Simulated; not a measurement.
# A Zn vacancy in chalcopyrite ZnSnP2, 63 atoms, charge −2, part 2 of 2

PAW. Earlier steps stand in the parts before.

### Step 3. HSE06 single point

File in.yaml:

```yaml
crystal:
  lattice:
    - [11.243826, -0.000237, -0.000050]
    - [-0.000237, 11.243826, -0.000050]
    - [-0.000050, -0.000050, 11.280960]
  atoms:
    - { symbol: Zn, position: [0.001214, 0.001428, 0.000760] }
    - { symbol: Zn, position: [0.999388, 0.500193, 0.999544] }
    - { symbol: Zn, position: [0.505816, 0.007736, 0.006314] }
    - { symbol: Zn, position: [0.495063, 0.494042, 0.005282] }
    - { symbol: Zn, position: [0.000011, 0.249664, 0.248779] }
    - { symbol: Zn, position: [0.000026, 0.749464, 0.249624] }
    - { symbol: Zn, position: [0.499742, 0.749226, 0.250064] }
    - { symbol: Zn, position: [0.251308, 0.001416, 0.750468] }
    - { symbol: Zn, position: [0.250589, 0.499652, 0.749417] }
    - { symbol: Zn, position: [0.749685, 0.000108, 0.749311] }
    - { symbol: Zn, position: [0.749092, 0.498200, 0.747961] }
    - { symbol: Zn, position: [0.255623, 0.245865, 0.494277] }
    - { symbol: Zn, position: [0.249807, 0.750178, 0.499267] }
    - { symbol: Zn, position: [0.739561, 0.253729, 0.489975] }
    - { symbol: Zn, position: [0.748998, 0.748999, 0.498068] }
    - { symbol: Sn, position: [0.999981, 0.001363, 0.499747] }
    - { symbol: Sn, position: [0.000091, 0.499428, 0.498982] }
    - { symbol: Sn, position: [0.496426, 0.003329, 0.498408] }
    - { symbol: Sn, position: [0.504530, 0.493886, 0.494506] }
    - { symbol: Sn, position: [0.256144, 0.007604, 0.256951] }
    - { symbol: Sn, position: [0.254827, 0.497760, 0.246243] }
    - { symbol: Sn, position: [0.746489, 0.003777, 0.246311] }
    - { symbol: Sn, position: [0.744224, 0.492621, 0.254463] }
    - { symbol: Sn, position: [0.255667, 0.257299, 0.005423] }
    - { symbol: Sn, position: [0.252695, 0.752068, 0.002661] }
    - { symbol: Sn, position: [0.748562, 0.246441, 0.002826] }
    - { symbol: Sn, position: [0.750130, 0.750165, 0.001962] }
    - { symbol: Sn, position: [0.000115, 0.251414, 0.748338] }
    - { symbol: Sn, position: [0.000599, 0.750862, 0.750952] }
    - { symbol: Sn, position: [0.500480, 0.250839, 0.750753] }
    - { symbol: Sn, position: [0.501309, 0.749947, 0.751884] }
    - { symbol: P, position: [0.116415, 0.125479, 0.124680] }
    - { symbol: P, position: [0.113701, 0.624648, 0.124134] }
    - { symbol: P, position: [0.607471, 0.138673, 0.136412] }
    - { symbol: P, position: [0.612898, 0.622579, 0.124752] }
    - { symbol: P, position: [0.138457, 0.126397, 0.623915] }
    - { symbol: P, position: [0.136495, 0.625204, 0.625143] }
    - { symbol: P, position: [0.636757, 0.125734, 0.624443] }
    - { symbol: P, position: [0.635609, 0.624090, 0.623923] }
    - { symbol: P, position: [0.397537, 0.365092, 0.139262] }
    - { symbol: P, position: [0.388431, 0.878958, 0.127474] }
    - { symbol: P, position: [0.886061, 0.375747, 0.125011] }
    - { symbol: P, position: [0.887351, 0.876173, 0.125939] }
    - { symbol: P, position: [0.390676, 0.147904, 0.367235] }
    - { symbol: P, position: [0.375460, 0.635649, 0.376314] }
    - { symbol: P, position: [0.873820, 0.137276, 0.374633] }
    - { symbol: P, position: [0.873882, 0.634812, 0.373216] }
    - { symbol: P, position: [0.126068, 0.362922, 0.373250] }
    - { symbol: P, position: [0.124888, 0.864322, 0.373507] }
    - { symbol: P, position: [0.604406, 0.347559, 0.355594] }
    - { symbol: P, position: [0.624074, 0.864487, 0.374338] }
    - { symbol: P, position: [0.374910, 0.114710, 0.877047] }
    - { symbol: P, position: [0.374947, 0.612007, 0.876107] }
    - { symbol: P, position: [0.875719, 0.113022, 0.873297] }
    - { symbol: P, position: [0.873225, 0.612766, 0.873489] }
    - { symbol: P, position: [0.363243, 0.374418, 0.623179] }
    - { symbol: P, position: [0.363233, 0.873704, 0.625648] }
    - { symbol: P, position: [0.859607, 0.372106, 0.619646] }
    - { symbol: P, position: [0.862570, 0.873817, 0.623562] }
    - { symbol: P, position: [0.125261, 0.387090, 0.875099] }
    - { symbol: P, position: [0.126545, 0.887519, 0.876085] }
    - { symbol: P, position: [0.625674, 0.386894, 0.877074] }
    - { symbol: P, position: [0.625182, 0.888895, 0.877791] }
  symmetry: { detect: false }
kpoints:
  mp_grid: { grid: [1, 1, 1], shift: [0.25, 0.25, 0.25] }
hamiltonian:
  xc: hse06
total_charge: -2
scf:
  occupations: { method: fermi_dirac, width: 0.01 }
output:
  forces: true
  eigenvalues: true
  populations: true
  charged_corrections: { epsilon: 10 }
  eigenstates: { kpoints: [[0.25, 0.25, 0.25]], e_range: [-6.0, 6.0], localisation: true }
```

Run with:

```bash
> dft run in.yaml --threads 8 --pin off --max-ram 118750MiB --runs-dir r --events-out ev --progress --plain --backend cuda --devices 0, --max-vram 170GiB
```

The log of this run was not kept. Its report gave:

```tsv
item	value
plane waves	27897
k points	1
bands	346
electrons	566
SCF iterations	25
outer exchange loops	3
free energy (eV)	-170432.8816
E at zero smearing (eV)	-170432.8816
Fermi energy (eV)	7.874
largest force (eV/Å)	0.400 on atom 50
monopole term (eV)	0.726
```

It took 25 s on 1 × NVIDIA GB200 with 8 threads of Arm Neoverse-V2, shared host; peak host memory 4.5 GiB.

At the single k point (¼, ¼, ¼) the filled levels end at 6.793 eV and the empty ones begin at 8.954 eV, a spacing of 2.16 eV. This point lies off Γ, so the spacing can exceed the gap by much.

Frontier states and how far they spread:

```tsv
level (eV)	spin	filling	atoms sharing it	main element	its share	largest atom
-0.36	both	2.00	36.0	P	0.75	–
-0.02	both	2.00	23.5	P	0.77	P44 (0.15)
0.00	both	2.00	25.8	P	0.77	P40 (0.14)
2.16	both	0.00	58.0	P	0.55	–
2.29	both	0.00	56.2	P	0.53	–
2.30	both	0.00	57.3	P	0.52	–
2.35	both	0.00	57.4	P	0.50	–
2.53	both	0.00	54.6	P	0.58	–
```

The largest force by HSE06 is 0.40 eV/Å, on P50: the geometry is not this level's minimum.

### Step 4. Nudged elastic band for the jump

in.yaml: that of step 3 with these lines changed.

```diff
@@ -73,3 +73,3 @@
 hamiltonian:
-  xc: hse06
+  xc: pbesol
 total_charge: -2
@@ -77,7 +77,70 @@
   occupations: { method: fermi_dirac, width: 0.01 }
-output:
-  forces: true
-  eigenvalues: true
-  populations: true
-  charged_corrections: { epsilon: 10 }
-  eigenstates: { kpoints: [[0.25, 0.25, 0.25]], e_range: [-6.0, 6.0], localisation: true }
+neb:
+  images: 5
+  f_tol: 0.06
+  max_iterations: 90
+  relax_end_points: true
+  final_atoms:
+    - { symbol: Zn, position: [0.001214, 0.001428, 0.000760] }
+    - { symbol: Zn, position: [0.999388, 0.500193, 0.999544] }
+    - { symbol: Zn, position: [0.505816, 0.007736, 0.006314] }
+    - { symbol: Zn, position: [0.500000, 0.250000, 0.250000] }
+    - { symbol: Zn, position: [0.000011, 0.249664, 0.248779] }
+    - { symbol: Zn, position: [0.000026, 0.749464, 0.249624] }
+    - { symbol: Zn, position: [0.499742, 0.749226, 0.250064] }
+    - { symbol: Zn, position: [0.251308, 0.001416, 0.750468] }
+    - { symbol: Zn, position: [0.250589, 0.499652, 0.749417] }
+    - { symbol: Zn, position: [0.749685, 0.000108, 0.749311] }
+    - { symbol: Zn, position: [0.749092, 0.498200, 0.747961] }
+    - { symbol: Zn, position: [0.255623, 0.245865, 0.494277] }
+    - { symbol: Zn, position: [0.249807, 0.750178, 0.499267] }
+    - { symbol: Zn, position: [0.739561, 0.253729, 0.489975] }
+    - { symbol: Zn, position: [0.748998, 0.748999, 0.498068] }
+    - { symbol: Sn, position: [0.999981, 0.001363, 0.499747] }
+    - { symbol: Sn, position: [0.000091, 0.499428, 0.498982] }
+    - { symbol: Sn, position: [0.496426, 0.003329, 0.498408] }
+    - { symbol: Sn, position: [0.504530, 0.493886, 0.494506] }
+    - { symbol: Sn, position: [0.256144, 0.007604, 0.256951] }
+    - { symbol: Sn, position: [0.254827, 0.497760, 0.246243] }
+    - { symbol: Sn, position: [0.746489, 0.003777, 0.246311] }
+    - { symbol: Sn, position: [0.744224, 0.492621, 0.254463] }
+    - { symbol: Sn, position: [0.255667, 0.257299, 0.005423] }
+    - { symbol: Sn, position: [0.252695, 0.752068, 0.002661] }
+    - { symbol: Sn, position: [0.748562, 0.246441, 0.002826] }
+    - { symbol: Sn, position: [0.750130, 0.750165, 0.001962] }
+    - { symbol: Sn, position: [0.000115, 0.251414, 0.748338] }
+    - { symbol: Sn, position: [0.000599, 0.750862, 0.750952] }
+    - { symbol: Sn, position: [0.500480, 0.250839, 0.750753] }
+    - { symbol: Sn, position: [0.501309, 0.749947, 0.751884] }
+    - { symbol: P, position: [0.116415, 0.125479, 0.124680] }
+    - { symbol: P, position: [0.113701, 0.624648, 0.124134] }
+    - { symbol: P, position: [0.607471, 0.138673, 0.136412] }
+    - { symbol: P, position: [0.612898, 0.622579, 0.124752] }
+    - { symbol: P, position: [0.138457, 0.126397, 0.623915] }
+    - { symbol: P, position: [0.136495, 0.625204, 0.625143] }
+    - { symbol: P, position: [0.636757, 0.125734, 0.624443] }
+    - { symbol: P, position: [0.635609, 0.624090, 0.623923] }
+    - { symbol: P, position: [0.397537, 0.365092, 0.139262] }
+    - { symbol: P, position: [0.388431, 0.878958, 0.127474] }
+    - { symbol: P, position: [0.886061, 0.375747, 0.125011] }
+    - { symbol: P, position: [0.887351, 0.876173, 0.125939] }
+    - { symbol: P, position: [0.390676, 0.147904, 0.367235] }
+    - { symbol: P, position: [0.375460, 0.635649, 0.376314] }
+    - { symbol: P, position: [0.873820, 0.137276, 0.374633] }
+    - { symbol: P, position: [0.873882, 0.634812, 0.373216] }
+    - { symbol: P, position: [0.126068, 0.362922, 0.373250] }
+    - { symbol: P, position: [0.124888, 0.864322, 0.373507] }
+    - { symbol: P, position: [0.604406, 0.347559, 0.355594] }
+    - { symbol: P, position: [0.624074, 0.864487, 0.374338] }
+    - { symbol: P, position: [0.374910, 0.114710, 0.877047] }
+    - { symbol: P, position: [0.374947, 0.612007, 0.876107] }
+    - { symbol: P, position: [0.875719, 0.113022, 0.873297] }
+    - { symbol: P, position: [0.873225, 0.612766, 0.873489] }
+    - { symbol: P, position: [0.363243, 0.374418, 0.623179] }
+    - { symbol: P, position: [0.363233, 0.873704, 0.625648] }
+    - { symbol: P, position: [0.859607, 0.372106, 0.619646] }
+    - { symbol: P, position: [0.862570, 0.873817, 0.623562] }
+    - { symbol: P, position: [0.125261, 0.387090, 0.875099] }
+    - { symbol: P, position: [0.126545, 0.887519, 0.876085] }
+    - { symbol: P, position: [0.625674, 0.386894, 0.877074] }
+    - { symbol: P, position: [0.625182, 0.888895, 0.877791] }
```

Run with:

```bash
> dft run in.yaml --threads 8 --pin off --max-ram 118750MiB --runs-dir r --events-out ev --progress --plain --backend cuda --devices 0, --max-vram 170GiB
```

The log of this run was not kept. Its report gave:

```tsv
item	value
plane waves	27897
k points	1
bands	346
electrons	566
SCF iterations of the last step	6
free energy (eV)	-168084.0916
E at zero smearing (eV)	-168084.0916
Fermi energy (eV)	7.792
largest force (eV/Å)	0.009 on atom 40
```

It took 44 s on 1 × NVIDIA GB200 with 8 threads of Arm Neoverse-V2, shared host; peak host memory 3 GiB.

Images of the final band:

```tsv
image	path (Å)	energy (eV)	Zn4: x	y	z (Å)
0	0.00	0.000	5.566	5.555	0.059
1	0.88	0.422	5.738	5.094	0.475
2	1.76	1.217	5.998	4.543	0.977
3	2.64	1.599	6.153	3.964	1.547
4	3.48	1.305	6.079	3.456	2.130
5	4.31	0.554	5.865	3.090	2.510
6	5.15	0.000	5.573	2.875	2.756
```

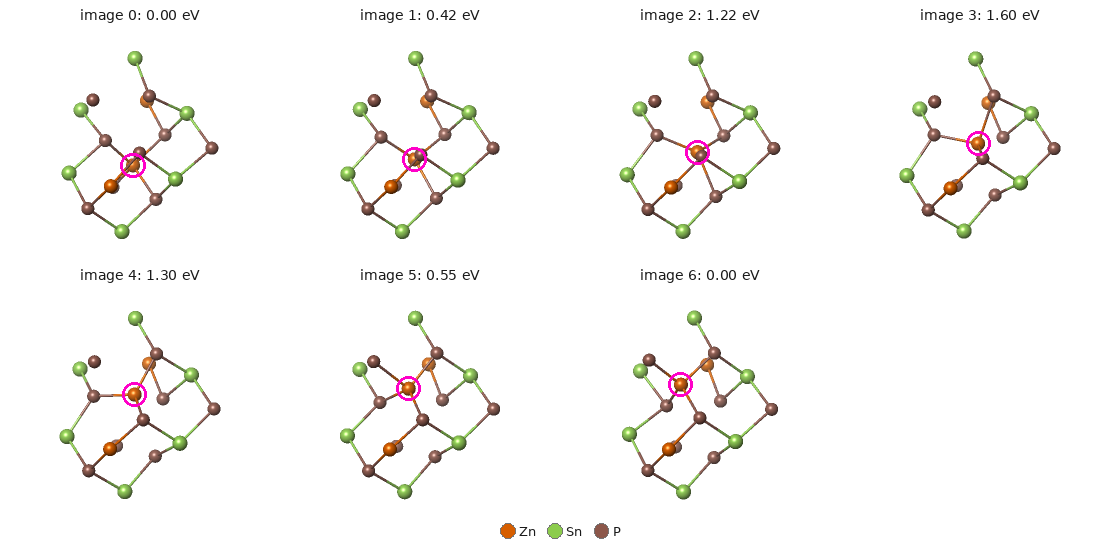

The atoms about the path in each image; Zn4 is ringed.

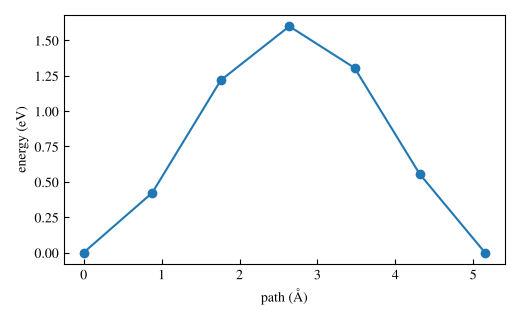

Energy along the path.

At the highest image the nearest atoms to Zn4 are P40 at 2.27 Å, P34 at 2.52 Å, P50 at 2.60 Å, P62 at 2.83 Å, P35 at 2.91 Å.

The barrier read from these images is 1.60 eV, at the single k point (¼, ¼, ¼) in a cell of 63 atoms.

### Step 5. HSE06 on the same atoms

File in.yaml:

```yaml
crystal:
  lattice:
    - [11.243826, -0.000237, -0.000050]
    - [-0.000237, 11.243826, -0.000050]
    - [-0.000050, -0.000050, 11.280960]
  atoms:
    - { symbol: Zn, position: [0.996948, 0.992728, 0.000893] }
    - { symbol: Zn, position: [0.000724, 0.502366, 0.997660] }
    - { symbol: Zn, position: [0.501041, 0.006068, 0.999236] }
    - { symbol: Zn, position: [0.547255, 0.352529, 0.137113] }
    - { symbol: Zn, position: [0.002793, 0.251133, 0.248916] }
    - { symbol: Zn, position: [0.000371, 0.756940, 0.247425] }
    - { symbol: Zn, position: [0.503392, 0.744290, 0.244134] }
    - { symbol: Zn, position: [0.248272, 0.001015, 0.747937] }
    - { symbol: Zn, position: [0.260191, 0.507679, 0.753360] }
    - { symbol: Zn, position: [0.747642, 0.000232, 0.746612] }
    - { symbol: Zn, position: [0.739161, 0.496935, 0.759202] }
    - { symbol: Zn, position: [0.259474, 0.250634, 0.490314] }
    - { symbol: Zn, position: [0.247667, 0.751340, 0.499358] }
    - { symbol: Zn, position: [0.742500, 0.251254, 0.492280] }
    - { symbol: Zn, position: [0.747141, 0.751817, 0.498772] }
    - { symbol: Sn, position: [0.000976, 0.002102, 0.498385] }
    - { symbol: Sn, position: [0.996210, 0.500849, 0.507427] }
    - { symbol: Sn, position: [0.490477, 0.002932, 0.497842] }
    - { symbol: Sn, position: [0.502415, 0.498028, 0.493607] }
    - { symbol: Sn, position: [0.257756, 0.010811, 0.252532] }
    - { symbol: Sn, position: [0.242763, 0.505620, 0.251383] }
    - { symbol: Sn, position: [0.742547, 0.007839, 0.249379] }
    - { symbol: Sn, position: [0.756527, 0.508103, 0.252983] }
    - { symbol: Sn, position: [0.242769, 0.249649, 0.997567] }
    - { symbol: Sn, position: [0.258724, 0.750521, 0.995995] }
    - { symbol: Sn, position: [0.766511, 0.248718, 0.988546] }
    - { symbol: Sn, position: [0.739634, 0.743006, 0.003475] }
    - { symbol: Sn, position: [0.003893, 0.252033, 0.742694] }
    - { symbol: Sn, position: [0.999402, 0.751209, 0.751631] }
    - { symbol: Sn, position: [0.505256, 0.255167, 0.755212] }
    - { symbol: Sn, position: [0.495823, 0.745393, 0.754015] }
    - { symbol: P, position: [0.108295, 0.119537, 0.122460] }
    - { symbol: P, position: [0.112458, 0.632019, 0.119267] }
    - { symbol: P, position: [0.617951, 0.140846, 0.114360] }
    - { symbol: P, position: [0.603849, 0.604305, 0.119120] }
    - { symbol: P, position: [0.142320, 0.128544, 0.617683] }
    - { symbol: P, position: [0.137529, 0.626115, 0.628175] }
    - { symbol: P, position: [0.633814, 0.125926, 0.623221] }
    - { symbol: P, position: [0.635250, 0.624107, 0.625063] }
    - { symbol: P, position: [0.350074, 0.329081, 0.172827] }
    - { symbol: P, position: [0.390098, 0.878948, 0.125868] }
    - { symbol: P, position: [0.891650, 0.378165, 0.125382] }
    - { symbol: P, position: [0.875863, 0.874856, 0.125331] }
    - { symbol: P, position: [0.393557, 0.152844, 0.360675] }
    - { symbol: P, position: [0.374195, 0.638812, 0.374762] }
    - { symbol: P, position: [0.874867, 0.139033, 0.373765] }
    - { symbol: P, position: [0.881298, 0.643043, 0.379133] }
    - { symbol: P, position: [0.120692, 0.367270, 0.379236] }
    - { symbol: P, position: [0.127660, 0.868333, 0.371128] }
    - { symbol: P, position: [0.618699, 0.361217, 0.355811] }
    - { symbol: P, position: [0.620517, 0.864546, 0.373511] }
    - { symbol: P, position: [0.372470, 0.115458, 0.872373] }
    - { symbol: P, position: [0.388810, 0.604294, 0.888885] }
    - { symbol: P, position: [0.884582, 0.107483, 0.864432] }
    - { symbol: P, position: [0.870925, 0.613692, 0.874328] }
    - { symbol: P, position: [0.366115, 0.376006, 0.624269] }
    - { symbol: P, position: [0.361241, 0.871859, 0.627244] }
    - { symbol: P, position: [0.853297, 0.373621, 0.626671] }
    - { symbol: P, position: [0.863410, 0.875154, 0.622717] }
    - { symbol: P, position: [0.125964, 0.391183, 0.869967] }
    - { symbol: P, position: [0.126184, 0.886814, 0.875888] }
    - { symbol: P, position: [0.617329, 0.388686, 0.898913] }
    - { symbol: P, position: [0.624016, 0.886596, 0.874727] }
  symmetry: { detect: false }
kpoints:
  mp_grid: { grid: [1, 1, 1], shift: [0.25, 0.25, 0.25] }
hamiltonian:
  xc: hse06
total_charge: -2
scf:
  occupations: { method: fermi_dirac, width: 0.01 }
output:
  forces: true
  eigenvalues: true
  populations: true
  charged_corrections: { epsilon: 10 }
  eigenstates: { kpoints: [[0.25, 0.25, 0.25]], e_range: [-6.0, 6.0], localisation: true }
```

Run with:

```bash
> dft run in.yaml --threads 8 --pin off --max-ram 118750MiB --runs-dir r --events-out ev --progress --plain --backend cuda --devices 0, --max-vram 170GiB
```

From the report of the run (the log itself wasn't saved):

```tsv
item	value
plane waves	27897
k points	1
bands	346
electrons	566
SCF iterations	25
outer exchange loops	3
free energy (eV)	-170431.1312
E at zero smearing (eV)	-170431.1312
Fermi energy (eV)	7.902
largest force (eV/Å)	0.435 on atom 44
monopole term (eV)	0.726
```

Wall time 25 s (1 × NVIDIA GB200 with 8 threads of Arm Neoverse-V2, shared host); peak host memory 4.5 GiB.

Top filled level 6.962 eV, lowest empty level 8.843 eV: 1.88 eV apart at the single k point (¼, ¼, ¼). This point lies off Γ, so the spacing can exceed the gap by much.

The states next to the gap (eigenstates.tsv), from the top filled level:

```tsv
level (eV)	spin	filling	atoms sharing it	main element	its share	largest atom
-0.28	both	2.00	43.9	P	0.76	–
0.00	both	2.00	12.4	P	0.76	P40 (0.21)
1.88	both	0.00	31.0	P	0.50	Zn4 (0.11)
2.00	both	0.00	54.7	P	0.54	–
2.09	both	0.00	54.1	P	0.52	–
2.16	both	0.00	53.5	P	0.53	–
2.24	both	0.00	48.8	P	0.56	–
2.35	both	0.00	48.7	P	0.58	–
```

### Step 6. What came out

This closing draws on all 2 parts.

```
                   level         time  top filled to lowest empty (eV)
      PBEsol, relaxation  4.9 s (GPU)                             1.29
                   HSE06   25 s (GPU)                             2.16
HSE06, at the band's top   25 s (GPU)                             1.88
```

| quantity | value |
| --- | --- |
| relaxation | 4 recorded steps, 0.99 eV gained |
| largest shift | 0.38 Å (P50) |
| barrier forwards, backwards | 1.60, 1.60 eV |
| jump | Zn by 3.80 Å |
| band iterations | 16 |
| top less start by HSE06 | 1.75 eV |

**What this shows.** The relaxation lowers the energy by 0.99 eV; the largest shift is 0.38 Å (P50). The PBEsol barrier is 1.60 eV forwards and 1.60 eV back, about 62 times kT at 300 K, without charge corrections. The cell's size and k points aren't converged for it. The top is a first-order saddle. On the same two geometries HSE06 gives 1.75 eV. At the same k points, PBEsol gives a spacing 0.88 eV smaller than the 2.16 eV of HSE06. In a defect cell this spacing can involve defect levels, so it need not be the gap. No spin–orbit coupling is included; with elements this heavy it would shift the edges.
